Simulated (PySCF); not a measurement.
AtF

```csv
atom,x (Å),y (Å),z (Å)
At,0.0000,0.0000,-0.1697
F,0.0000,0.0000,1.8753
```

Core potentials replace the inner electrons of At.

All numbers below come from PBE0/def2-SVP, non-relativistic Hamiltonian with scalar-relativistic core potentials where named, at a bond length of 2.045 Å (PySCF 2.14.0).

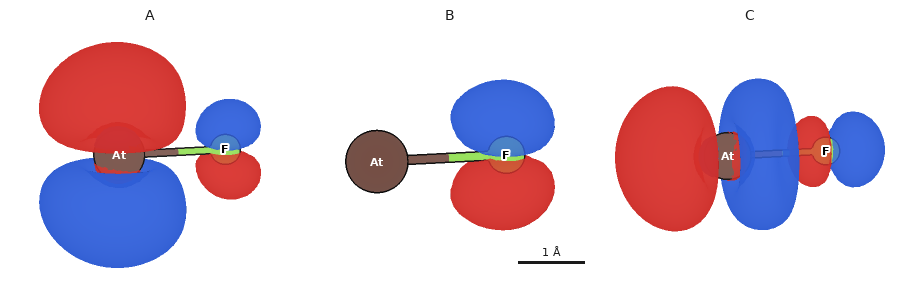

Figure 1. Three frontier orbitals, each drawn at the value that holds 80 % of its norm (blue and red are the two phases), in no order; of a degenerate pair one member is drawn.

Q: Label each orbital by symmetry, say whether it is occupied, and order them by energy.

A: Orbital B: π, occupied, −11.32 eV; mainly on F (90 %).
Orbital A: π, occupied, −7.65 eV; mainly on At (90 %).
Orbital C: σ, empty, −3.62 eV; mainly on At (80 %).

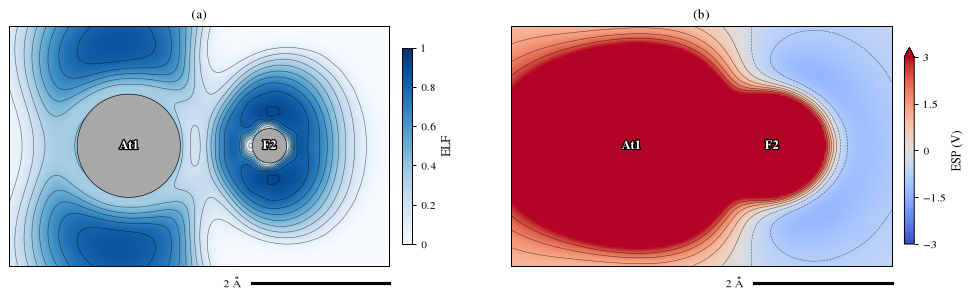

Figure 2. (a) electron localisation function; (b) molecular electrostatic potential on a plane that holds the molecular axis. Grey discs cover the atomic cores in the ELF map.

Q: Interpret the plot.

A:
- Atoms in the plane: At and F.
- At–F (2.04 Å): the ELF peaks at about 0.80 in the valence shell of F, 0.6 Å from its nucleus, and is about 0.20 at the midpoint.
- The ELF also peaks beside At1 and F2, away from the bonds: lone-pair regions.
- In this plane, outside the dense part of the molecule, the potential is most negative (−1.3 V) near F2.

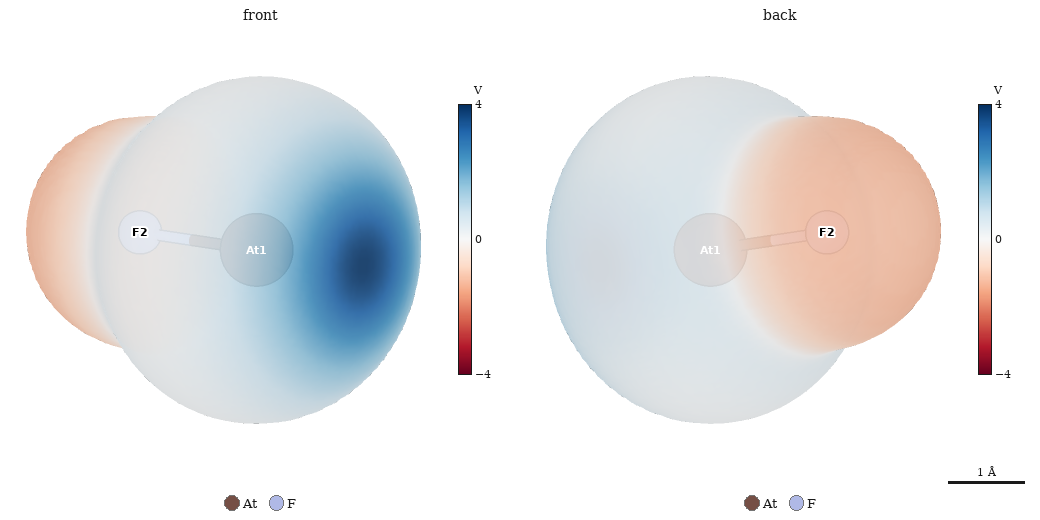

Figure 3. The electrostatic potential painted on the density surface at 0.002 e/bohr³, seen from the front and from behind; red is negative and blue positive.

Q: Which sites attract a positive test charge, and which a negative one?

A: A positive charge is drawn to the negative regions and a negative charge to the positive ones. The most negative region (about −1.2 V, or −28 kcal/mol for a unit charge) lies over F2, the most positive (about +3.8 V, or +88 kcal/mol for a unit charge) over At1.
